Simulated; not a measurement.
# Glassy 43SiO₂-29B₂O₃-14K₂O-14Al₂O₃ (mol %): density of states

Glassy 43SiO₂-29B₂O₃-14K₂O-14Al₂O₃ (mol %). The cell has 81 atoms. It was melted and quenched with a classical force field, then relaxed with the functional used here. An r²SCAN calculation by the program (a plane-wave cutoff of 500 eV and the Γ point alone). The curves show what each element contributes.

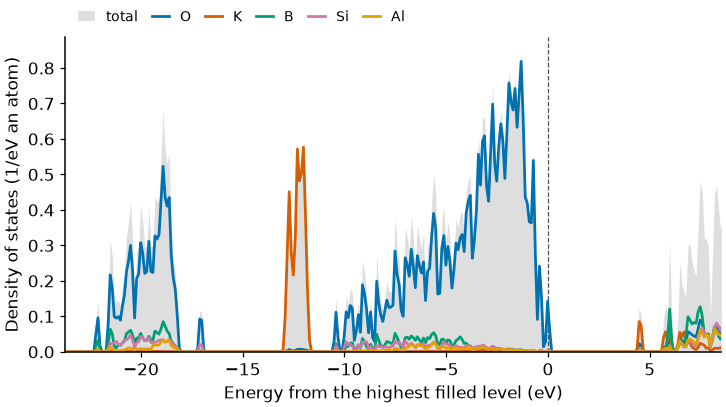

The gap between the highest filled and the lowest empty level is 4.5 eV. Only the Γ point was run; other k-points may narrow this a little. The uppermost 1.5 eV of filled states are almost all O p. The coloured curves come from projections on atomic orbitals, which miss part of the empty states. From −13.0 to −11.7 eV lie the K p states, 6 electrons an atom. The lone peak at 4.5 eV is a single level: the Γ point catches only the bottom of that band, and more k-points would fill the empty stretch above it. Gaps from r²SCAN are as a rule too small. Another cell of the same composition would give somewhat different levels, above all at the edges of the gap, where single levels can stand apart from the rest.

Cost of the run (SCF and DOS, r2SCAN, K2Al2Si3B4O16, 81 atoms, k-mesh 1×1×1, cutoff 500 eV): 34 s of wall time on 4 threads of AMD EPYC 7R13 (Zen 3), shared host.
